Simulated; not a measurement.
# C3H3N (SMILES C=C=C=N): levels of theory compared

We compute a comparison of 5 runs (HF/def2-SVP, PBE0/def2-SVP, PBE0/pcseg-1, RPA@B3LYP5/def2-TZVP, CCSD(T)/def2-SVP) of C3H3N. 

The results are computed with an electronic-structure code.

### Step 1. The system as given

C3H3N has 7 atoms, charge 0, and is taken as a singlet. SMILES: `C=C=C=N`. Geometry: relaxed at PBE0-D4/def2-TZVP.

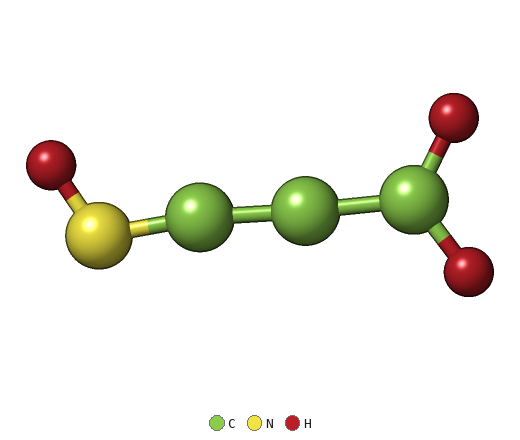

The structure, seen from a chosen angle (carbon green, nitrogen yellow, hydrogen red).

### Step 2. Energy and forces at HF/def2-SVP (run 1)

Contents of input.yaml:

```yaml
crystal:
  periodic: [false, false, false]
  atoms:
    - {symbol: C, position_ang: [-0.970200, 1.187600, 0.151400]}
    - {symbol: C, position_ang: [-0.171400, 0.177200, -0.082700]}
    - {symbol: C, position_ang: [0.618000, -0.803600, -0.258300]}
    - {symbol: N, position_ang: [1.342100, -1.751000, -0.567800]}
    - {symbol: H, position_ang: [-1.568900, 1.635800, -0.638700]}
    - {symbol: H, position_ang: [-1.070400, 1.622200, 1.143700]}
    - {symbol: H, position_ang: [1.882100, -2.136400, 0.206800]}
basis:
  gaussian:
    orbitals: def2-SVP
total_charge: 0
hamiltonian:
  xc: hf
accuracy: high
output: {forces: true, orbitals: {seedname: orbitals}}
```

The run is started by

```
$ dft run input.yaml --threads 1 --pin off --max-ram 2610MiB --events-out events.jsonl --progress --plain --runs-dir runs
```

What it wrote:

```text
Warning: RAYON_NUM_THREADS=1 ignored (pool sized by the plan → 1); use --threads N
Functional definition: HF
  name "HF"
  exchange = exact_x
  correlation = 0
1596 factors; integrals over basis functions are off by at most 7.5e-9 eV
mean field evaluation 1: about -4612.0718 eV, gradient 2.6e1 eV
mean field evaluation 2: about -4612.0773 eV, gradient 2.6e1 eV
mean field evaluation 4: about -4614.0013 eV, gradient 4.0e0 eV
mean field evaluation 8: about -4614.0579 eV, gradient 2.0e-1 eV
mean field -4614.05841411 eV, -169.5635191972 hartree, gradient 1.6e-8 eV, S^2 0.000000; 0 other end points of the search recorded, 0 dependent functions left out
the calculation of the forces begins
reference -4614.05841411 eV, -169.5635191972 hartree; 14, 14 occupied and 57, 57 virtual orbitals, 1596 factors
Total energy: -4614.05841411 eV, -169.5635191972 hartree
Atom 0 at    -0.970200     1.187600     0.151400 Å, force     0.053190    -0.067355    -0.010435 eV/Å
Atom 1 at    -0.171400     0.177200    -0.082700 Å, force    -0.217536     0.298990     0.135174 eV/Å
Atom 2 at     0.618000    -0.803600    -0.258300 Å, force     0.661098    -0.901353    -0.393331 eV/Å
Atom 3 at     1.342100    -1.751000    -0.567800 Å, force    -0.304808     0.550298     0.607505 eV/Å
Atom 4 at    -1.568900     1.635800    -0.638700 Å, force     0.067754    -0.059516     0.057941 eV/Å
Atom 5 at    -1.070400     1.622200     1.143700 Å, force     0.025174    -0.054728    -0.079110 eV/Å
Atom 6 at     1.882100    -2.136400     0.206800 Å, force    -0.284873     0.233663    -0.317745 eV/Å
Dipole moment:    -0.096583     0.237815     0.390531 e Å
```

Run time: 2.2 s. Hardware: 1 thread of Arm Neoverse V1, shared host; peak memory 0.15 GiB.

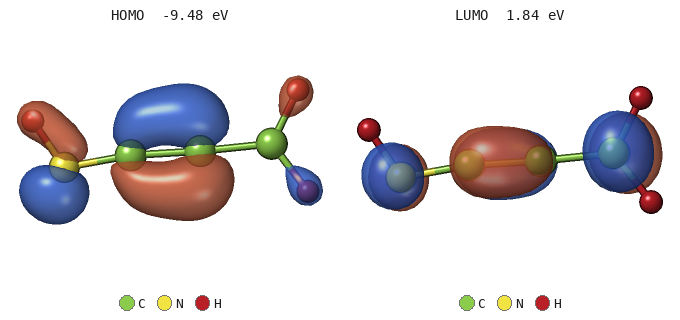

Frontier orbitals of this run, surfaces at ±0.2 Å^-3/2.

### Step 3. Energy and forces at PBE0/def2-SVP (run 2)

Contents of job.yaml:

```yaml
crystal:
  periodic: [false, false, false]
  atoms:
    - {symbol: C, position_ang: [-0.970200, 1.187600, 0.151400]}
    - {symbol: C, position_ang: [-0.171400, 0.177200, -0.082700]}
    - {symbol: C, position_ang: [0.618000, -0.803600, -0.258300]}
    - {symbol: N, position_ang: [1.342100, -1.751000, -0.567800]}
    - {symbol: H, position_ang: [-1.568900, 1.635800, -0.638700]}
    - {symbol: H, position_ang: [-1.070400, 1.622200, 1.143700]}
    - {symbol: H, position_ang: [1.882100, -2.136400, 0.206800]}
basis:
  gaussian: {orbitals: def2-SVP}
hamiltonian: {xc: {name: PBE0}}
accuracy: high
output: {forces: true, orbitals: {seedname: orbitals}}
```

The run is started by

```
$ dft run job.yaml --threads 1 --pin off --max-ram 2610MiB --events-out events.jsonl --progress --plain --runs-dir runs
```

What it wrote (excerpt; [...] marks lines left out):

```text
Warning: RAYON_NUM_THREADS=1 ignored (pool sized by the plan → 1); use --threads N
Functional definition: PBE0
  name "PBE0"
[...]
1596 factors; integrals over basis functions are off by at most 7.5e-9 eV
[...]
mean field -4637.94603916 eV, -170.4413732263 hartree, gradient 9.5e-8 eV, S^2 0.000000; 0 other end points of the search recorded, 0 dependent functions left out
[...]
reference -4637.94604113 eV, -170.4413732989 hartree; 14, 14 occupied and 57, 57 virtual orbitals, 1596 factors
Total energy: -4637.94604113 eV, -170.4413732989 hartree
Atom 0 at    -0.970200     1.187600     0.151400 Å, force    -0.114576     0.143303     0.032222 eV/Å
Atom 1 at    -0.171400     0.177200    -0.082700 Å, force    -0.172666     0.208589     0.017008 eV/Å
Atom 2 at     0.618000    -0.803600    -0.258300 Å, force     0.271033    -0.327377    -0.028514 eV/Å
Atom 3 at     1.342100    -1.751000    -0.567800 Å, force     0.148795    -0.258416    -0.260465 eV/Å
Atom 4 at    -1.568900     1.635800    -0.638700 Å, force    -0.207229     0.162626    -0.253399 eV/Å
Atom 5 at    -1.070400     1.622200     1.143700 Å, force    -0.045601     0.159166     0.330850 eV/Å
Atom 6 at     1.882100    -2.136400     0.206800 Å, force     0.120244    -0.087891     0.162298 eV/Å
Dipole moment:    -0.051624     0.170421     0.344438 e Å
```

Run time: 5.1 s. Hardware: 1 thread of Arm Neoverse V1, shared host; peak memory 0.24 GiB.

### Step 4. Energy and gradient at PBE0/pcseg-1 (run 3)

input.yaml, as its differences from that of step 2:

```diff
@@ -11,8 +11,6 @@
 basis:
-  gaussian:
-    orbitals: def2-SVP
+  gaussian: {orbitals: pcseg-1.json}
 total_charge: 0
-hamiltonian:
-  xc: hf
 accuracy: high
+hamiltonian: {xc: {name: PBE0}}
 output: {forces: true, orbitals: {seedname: orbitals}}
```

The basis set pcseg-1 is read from a file made from the Basis Set Exchange's data (not shown).

The run is started by

```
$ dft run input.yaml --threads 1 --pin off --max-ram 2610MiB --events-out events.jsonl --progress --plain --runs-dir runs
```

What it wrote (excerpt; [...] marks lines left out):

```text
Warning: RAYON_NUM_THREADS=1 ignored (pool sized by the plan → 1); use --threads N
[... 2 set-up lines as earlier in the session ...]
[...]
1615 factors; integrals over basis functions are off by at most 5.7e-9 eV
[...]
mean field -4640.40813086 eV, -170.5318534275 hartree, gradient 2.8e-8 eV, S^2 0.000000; 0 other end points of the search recorded, 0 dependent functions left out
[...]
reference -4640.40813320 eV, -170.5318535134 hartree; 14, 14 occupied and 57, 57 virtual orbitals, 1615 factors
Total energy: -4640.40813320 eV, -170.5318535134 hartree
Atom 0 at    -0.970200     1.187600     0.151400 Å, force    -0.093718     0.116190     0.024031 eV/Å
Atom 1 at    -0.171400     0.177200    -0.082700 Å, force    -0.049584     0.059540     0.001972 eV/Å
Atom 2 at     0.618000    -0.803600    -0.258300 Å, force     0.023240    -0.010938     0.053165 eV/Å
Atom 3 at     1.342100    -1.751000    -0.567800 Å, force     0.152135    -0.265123    -0.269060 eV/Å
Atom 4 at    -1.568900     1.635800    -0.638700 Å, force    -0.102199     0.076086    -0.139527 eV/Å
Atom 5 at    -1.070400     1.622200     1.143700 Å, force    -0.018489     0.078708     0.178500 eV/Å
Atom 6 at     1.882100    -2.136400     0.206800 Å, force     0.088615    -0.054463     0.150919 eV/Å
Dipole moment:    -0.069446     0.197878     0.365079 e Å
```

It took 5.4 s on 1 thread of Arm Neoverse V1, shared host; peak memory 0.24 GiB.

Run 4 isn't shown in full; the table further down has it.

### Step 5. Energy and gradient at CCSD(T)/def2-SVP (run 5)

Contents of run.yaml:

```yaml
crystal:
  periodic: [false, false, false]
  atoms:
    - symbol: C
      position_ang: [-0.970200, 1.187600, 0.151400]
    - symbol: C
      position_ang: [-0.171400, 0.177200, -0.082700]
    - symbol: C
      position_ang: [0.618000, -0.803600, -0.258300]
    - symbol: "N"
      position_ang: [1.342100, -1.751000, -0.567800]
    - symbol: H
      position_ang: [-1.568900, 1.635800, -0.638700]
    - symbol: H
      position_ang: [-1.070400, 1.622200, 1.143700]
    - symbol: H
      position_ang: [1.882100, -2.136400, 0.206800]
basis:
  gaussian:
    orbitals: def2-SVP
total_charge: 0
correlation:
  method: ccsd_t
  frozen_orbitals: {C: 1, H: 0, "N": 1}
accuracy: high
scf:
  omitted_lower_state_checks: [cluster_reference, increment]
output:
  forces: true
  orbitals: {seedname: orbitals}
```

The run is started by

```
$ dft run run.yaml --threads 1 --pin off --max-ram 2610MiB --events-out events.jsonl --progress --plain --runs-dir runs
```

What it wrote:

```text
Warning: RAYON_NUM_THREADS=1 ignored (pool sized by the plan → 1); use --threads N
[... 11 lines left out ...]
4 core orbitals not correlated: weight in the atoms' cores, before any rotation towards them, 1.000 or more for the frozen orbitals, at most 0.000 for the correlated occupied ones
[... 29 lines left out ...]
Total energy: -4630.22861456 eV, -170.1577631034 hartree
[... 7 lines left out ...]
Dipole moment:    -0.031289     0.144217     0.336957 e Å
Checks for a lower state left out: cluster_reference, increment
```

Run time: 37 s. Hardware: 1 thread of Arm Neoverse V1, shared host; peak memory 0.48 GiB.

### Step 6. The series

| run | level | task | accuracy | lower state search | energy (Eh) | dipole moment (D) | HOMO energy (eV) | LUMO energy (eV) | wall time |
| --- | --- | --- | --- | --- | --- | --- | --- | --- | --- |
| 1 | HF/def2-SVP | gradient | high | default | -169.563519 | 2.24 | -9.48 | 1.84 | 2.2 s |
| 2 | PBE0/def2-SVP | gradient | high | default | -170.441373 | 1.86 | -6.58 | -1.98 | 5.1 s |
| 3 | PBE0/pcseg-1 | gradient | high | default | -170.531854 | 2.02 | -6.75 | -2.14 | 5.4 s |
| 4 | RPA@B3LYP5/def2-TZVP | energy | medium | standard | -170.688070 | – | – | – | 5.7 s |
| 5 | CCSD(T)/def2-SVP | gradient | high | default | -170.157763 | 1.77 | -9.48 | 1.84 | 37 s |

### Step 7. Summary of results

| quantity | value |
| --- | --- |
| run 5: total energy | -170.15776 Eh |
| run 5: dipole moment (correlated density) | 1.77 D |
| run 5: HOMO energy (Hartree–Fock orbitals) | -9.48 eV |
| run 5: LUMO energy (Hartree–Fock orbitals) | 1.84 eV |
| run 5: HOMO–LUMO gap (Hartree–Fock orbitals) | 11.32 eV |
| run 5: correlation energy (4 core orbitals frozen) | -594.2 mEh |
| run 5: (T) correction | -25.47 mEh |
| run 5: T1 diagnostic | 0.017 |
| run 5: largest force on an atom | 1.668 eV/Å |

What this shows: Among the runs that give it from their own density at one geometry, the dipole moment runs from 1.77 D (CCSD(T)/def2-SVP) to 2.24 D (HF/def2-SVP). Among the runs that give it from their own density at one geometry, the HOMO–LUMO gap runs from 4.60 eV (PBE0/def2-SVP) to 11.32 eV (HF/def2-SVP). Exact exchange widens orbital gaps. All runs together took 56 s, the longest 37 s.
